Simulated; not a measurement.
# The potential across 1T-CdCl₂ under 1T-MgBr₂

1T-CdCl₂ under 1T-MgBr₂ between vacuum on both sides (PBE-D3(BJ), 12 × 12 k-points in the plane). The curve is the electrostatic potential energy of an electron, averaged over planes parallel to the surface; zero is the valence edge.

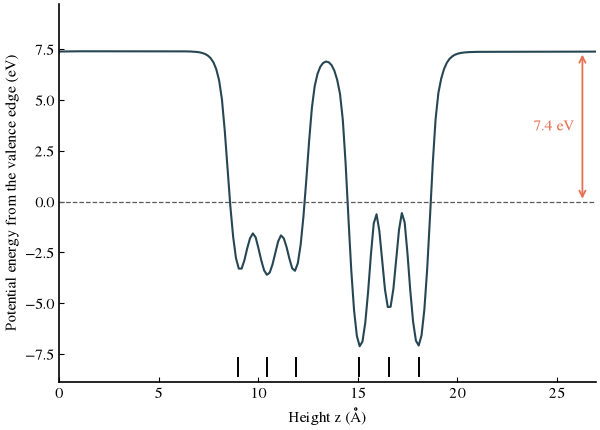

Away from the layers the potential is flat, and its height above the valence edge is the ionisation energy: 7.4 eV on both faces. The ticks at the foot mark the six atomic layers, 9.1 Å from the first to the last. Near the atoms the curve depends on how their cores are smoothed; only its flat parts count here. PBE puts the valence edge too high as a rule, so measured ionisation energies tend to be larger. Both sheets share one cell in the plane, so at least one of them is strained.

Unless a measurement is named, the values are calculated.

The run (SCF, bands and DOS, PBE-D3(BJ), MgCdBr2Cl2, 6 atoms, k-mesh 12×12×1, cutoff 420 eV) took 48 s on 2 threads of Intel Xeon at 2.50GHz (Skylake/Cascade Lake), shared host.
